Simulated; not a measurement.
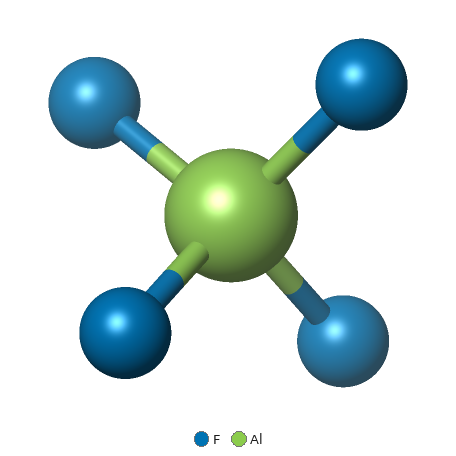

Charge −1, singlet. Computed geometry: PBE0-D4/def2-TZVPD optimisation. No frequency run is at hand to confirm it as a minimum. Method: RHF-CCSD(T), frozen core/def2-TZVPPD.

Predict the main results.

The species is AlF4(-) (`[F][Al-]([F])([F])[F]`).
- T1 diagnostic: 0.013

The CCSD(T)/def2-TZVPPD run behind this (5 atoms in its input) took 49 s of wall time on 2 threads of AMD EPYC 7R13. The host was shared with other jobs. The program was a development build.
